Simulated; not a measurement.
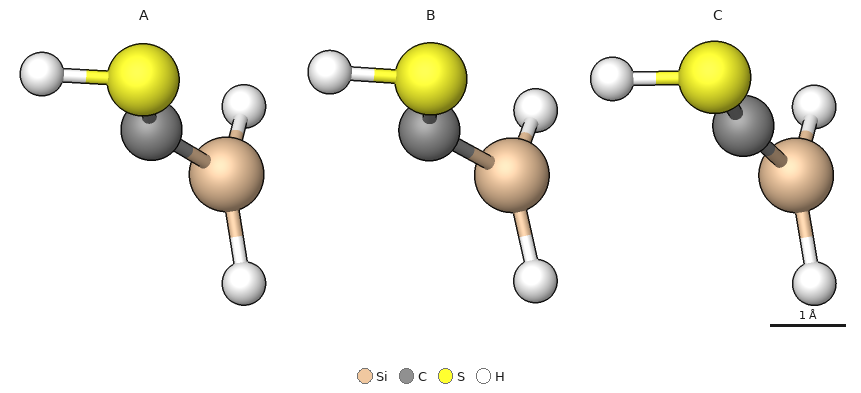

3 geometries from one relaxation of CH3SSi (charge +1), in shuffled order. The picture is a ball-and-stick view, seen from a free direction.

Computed with an electronic-structure code, RKS PBE0-D4/def2-TZVP. Set-up: force threshold 0.005 eV/Å; at most 200 steps.

### Put them in the order of the run, from the start to the converged end.

B, A, C. They are steps 0, 2, 11, at +21.5 kJ/mol, +6.69 kJ/mol relative to the last. The atom that moves furthest after the best rigid fit is the C atom (0.39 Å). By element the largest moves are C 0.39 Å, H 0.23 Å, S 0.06 Å, Si 0.04 Å. Near-neighbour distances that change, for instance: C–Si 1.795 → 1.709 Å, C–S 1.615 → 1.571 Å, H–Si 1.450 → 1.469 Å. Among the angles between lasting bonds that change: Si–C–S 141.4° → 169.7°, H–Si–H 121.2° → 125.6°, C–S–H 98.7° → 102.2°. After 7 accepted moves (11 points after the start) the energy has fallen by 21.5 kJ/mol. Largest force component: 1.4 eV/Å at the start, 0.0022 eV/Å at the end. The line search rejected the trial steps at points 4, 6, 7, 10 of the run, counted from 0.

Timing: the PBE0-D4/def2-TZVP relaxation behind this (6 atoms in its input) took 34 s on 2 threads of Intel Xeon Platinum 8259CL. Launch command: `dft run in.yaml --threads 2 --pin off --events-out ev --progress --plain --max-ram 4352MiB`. The host was shared with other jobs. The program was a development build.
